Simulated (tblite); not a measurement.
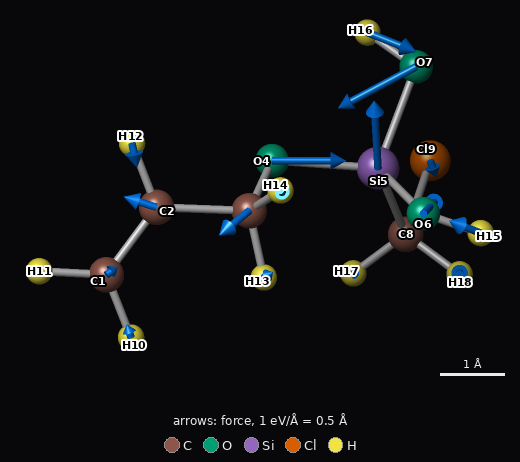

Starting geometry of C4H9ClO3Si with the computed forces as blue arrows. A ball-and-stick model, seen at a tilt.

These are results of GFN2-xTB geometry optimisation, gas phase (tblite 0.8.0), not measurements. 

Is this structure relaxed? If not, where do the atoms go?

It isn't relaxed: the largest force vector, on an O atom, is 2.82 eV/Å. The final displacements have little in common with the starting forces (cosine between the two patterns 0.19). After 244 geometry steps the energy has fallen by 21.9 kcal/mol. The largest move after the best rigid fit is that of the Cl atom, 2.24 Å. Largest moves by element: Cl 2.24 Å, H 1.47 Å, O 0.81 Å, C 0.56 Å, Si 0.30 Å. Some distances before and after: O–Si 1.724 → 1.620 Å, O–Si 1.694 → 1.619 Å, H–O 1.002 → 0.954 Å, C–Si 1.869 → 1.913 Å. Among the angles between lasting bonds that change: C–O–Si 108.8° → 129.6°, Si–O–H 105.9° → 119.3°, Si–O–H 108.9° → 120.0°. Among other motions, groups turn about O–Si by about 110°, C–Si by about 60°, O–Si by about 55°. The run took 3.4 s on 1 thread of Intel(R) Xeon(R) Processor @ 2.70GHz (shared host).
